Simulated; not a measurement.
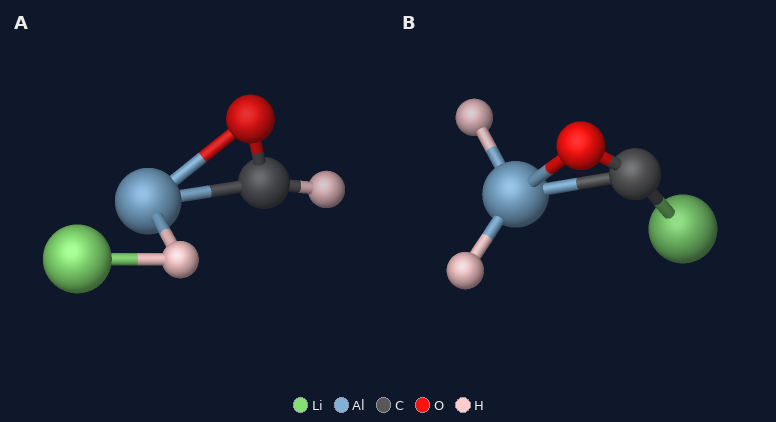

2 stationary structures of one formula. Geometries: PBE0-D4/def2-TZVP. Electronic energies: PBE-D4/def2-TZVPP, without zero-point energy. No frequency run is at hand to confirm each as a minimum.

Question: Which is lowest in energy, and by how much?

Answer: B is lowest (Cs); A lies 20.2 kJ/mol above it (C1).

Timing: of two timed runs behind this (PBE-D4/def2-TZVPP; inputs of 6 atoms), the shorter took 1.6 s of wall time and the longer 1.8 s, on 2 threads of Arm Neoverse V1. The hosts were shared with other jobs. The program was a development build.
